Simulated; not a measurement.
# Electron bands of WSe₂

A single layer of WSe₂ with a hexagonal cell, 3.4 Å from its lowest to its highest nuclei, a = 3.285 Å in the plane. The plot shows bands taken from a PBE calculation by the program (a plane-wave cutoff of 420 eV and 6 × 6 × 1 k-points). Dots are the computed points. Zero is the top of the valence band.

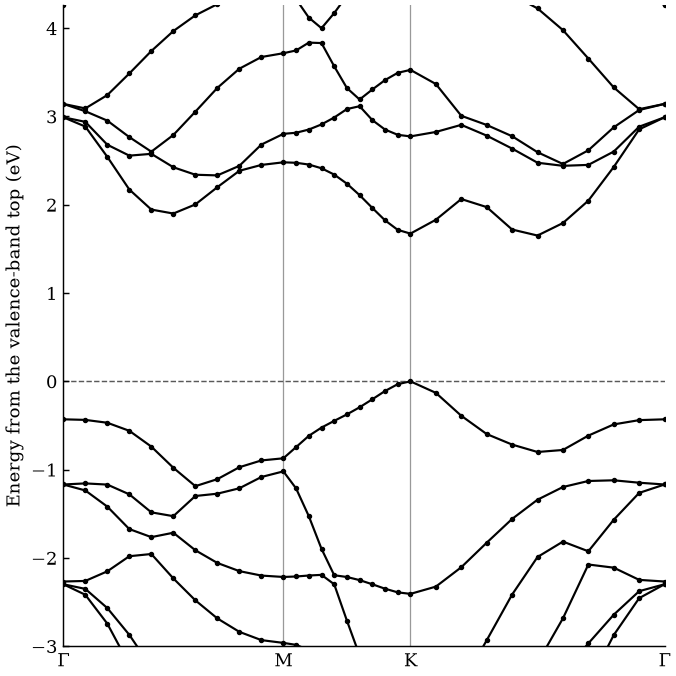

On the lines shown, the highest filled state is at K, the lowest empty one between K and Γ (about 50 % of the way from K). The gap between them is 1.65 eV and indirect; the smallest vertical gap is 1.67 eV, at K. Gaps from PBE tend to fall short of measured ones, often by a third or more. Spin–orbit coupling is left out.

| point | highest filled (eV) | lowest empty (eV) | difference (eV) |
| --- | --- | --- | --- |
| Γ | −0.43 | 2.99 | 3.42 |
| M | −0.87 | 2.48 | 3.35 |
| K | 0.00 | 1.67 | 1.67 |

Cost of the run (SCF and bands, PBE, WSe2, 3 atoms, k-mesh 6×6×1, cutoff 420 eV): 5.4 s of wall time on 4 threads of Arm Neoverse V1, shared host.
